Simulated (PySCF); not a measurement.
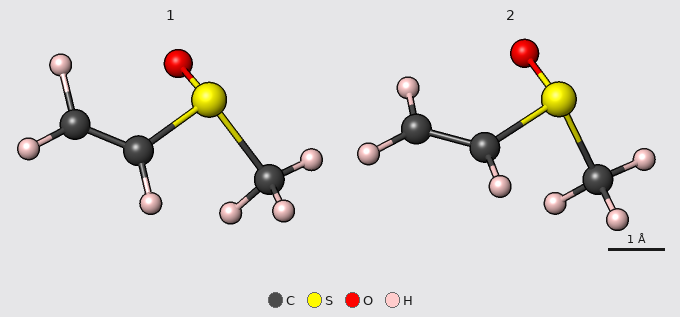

Two geometries of C₃H₆OS, drawn at one scale. One is the start of a relaxation, the other its converged end. The picture is a ball-and-stick view, seen at a tilt.

Theory: PBE0-D3(BJ)/def2-SVP geometry optimisation, gas phase (PySCF 2.14.0, density-fitted response routines). 

Which geometry has the lower energy?

Structure 2 is the relaxed one. The start comes from MMFF94s. Its atoms were then displaced at random by about 0.03 Å. An H atom moves most after the best rigid fit: 0.69 Å. Largest moves by element: H 0.69 Å, O 0.39 Å, S 0.26 Å, C 0.25 Å. Among the contacts that change: C–H 0.985 → 1.099 Å, C–S 1.921 → 1.819 Å, C–H 1.187 → 1.096 Å, C–C 1.248 → 1.329 Å. Among the angles between lasting bonds that change: H–C–H 111.3° → 119.6°, H–C–H 117.5° → 110.4°, S–C–H 104.0° → 110.5°. Among other motions, groups turn about C–S by about 35°. Over 8 geometry steps the energy falls by 1.054 eV. Cost: 35 s on 1 thread of Arm Neoverse V1, with other jobs on the host.
